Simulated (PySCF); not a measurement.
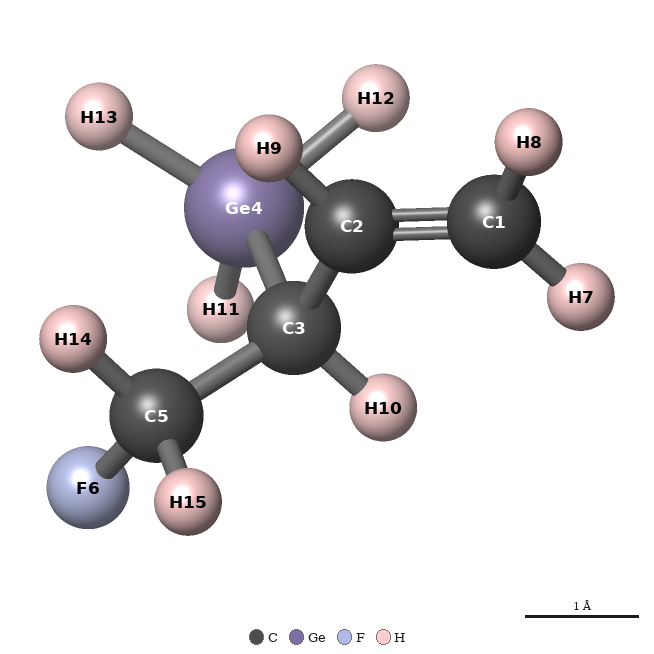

The view is orthographic, and the bar gives the scale. The computed structure is the end point of a PBE0-D3(BJ)/def2-SVP optimisation. No frequency run is at hand to confirm it as a minimum.

Reconstruct the coordinates (Å) as seen: x to the right, y up, z towards the viewer, origin at the mean of the atomic positions.

```xyz
15
C4H9FGe
C    1.81   0.54   1.42
C    0.55   0.50   0.97
C    0.04  -0.40  -0.10
Ge  -0.40   0.67  -1.72
C   -1.18  -1.17   0.36
F   -1.79  -1.81  -0.70
H    2.58  -0.12   1.01
H    2.12   1.25   2.19
H   -0.18   1.19   1.41
H    0.83  -1.10  -0.41
H   -0.61  -0.23  -2.95
H    0.76   1.64  -1.98
H   -1.69   1.48  -1.44
H   -1.92  -0.49   0.82
H   -0.90  -1.94   1.11
```

Time and hardware: the PBE0-D3(BJ)/def2-SVP geometry optimisation behind this (15 atoms in its input) took 72 s of wall time on one thread (processor not recorded).
